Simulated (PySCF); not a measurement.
```xyz
6
charge 0, multiplicity 1
B     0.8007   -0.5122   -0.0910
H    -1.9673    0.4662   -0.0354
H     0.5538   -0.6380   -1.2483
H     0.3858   -1.2377    0.7560
H    -1.6538    1.1077    0.1835
Cl    1.8435    0.7897    0.3859
```

Describe the molecule in this file.

The species is BClH₄. Judged by distances it falls into 2 fragments: BClH2, H2. The point group is Cs. Coordination: 1 B trigonal planar.

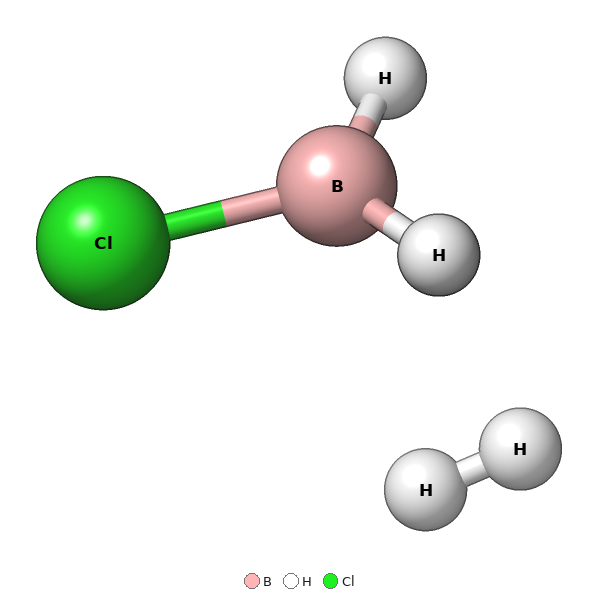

Source: calculation with PySCF.

Cost: the BHLYP-D4/def2-TZVPP run behind this (6 atoms in its input) took 9.4 s of wall time on 4 threads of AMD EPYC. The host was shared with other jobs, which can slow a run.
